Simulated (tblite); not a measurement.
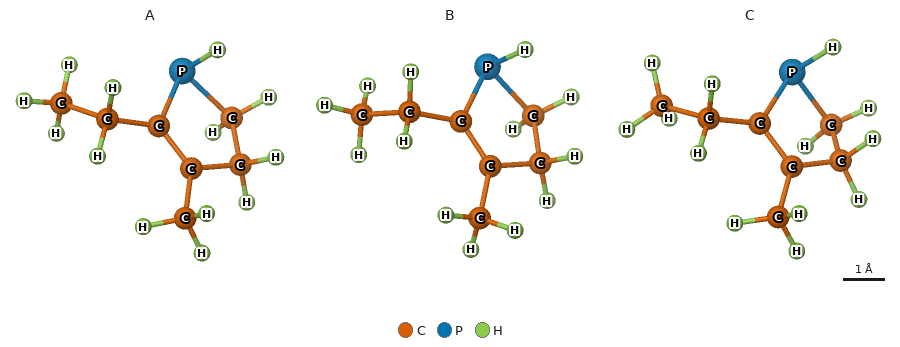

3 geometries from one relaxation of C7H13P, in shuffled order. A ball-and-stick model, seen at a tilt.

Method: GFN2-xTB geometry optimisation, gas phase in tblite 0.8.0. 

> Put them in the order of the run, from the start to the converged end.

C, A, B. They are steps 0, 60, 150, at +0.952 eV, +0.028 eV relative to the last. The largest move after the best rigid fit is that of an H atom, 1.18 Å. Largest moves by element: H 1.18 Å, C 0.31 Å, P 0.18 Å. Near-neighbour distances that change, for instance: H–P 1.467 → 1.411 Å, C–C 1.461 → 1.508 Å, C–P 1.905 → 1.862 Å, C–H 1.133 → 1.094 Å. Among the angles between lasting bonds that change: C–C–P 94.3° → 107.1°, C–P–H 104.5° → 94.3°, C–C–P 127.5° → 118.0°. Groups turn about C–C by about 45°, C–C by about 35°. Over 150 geometry steps the energy falls by 0.952 eV.
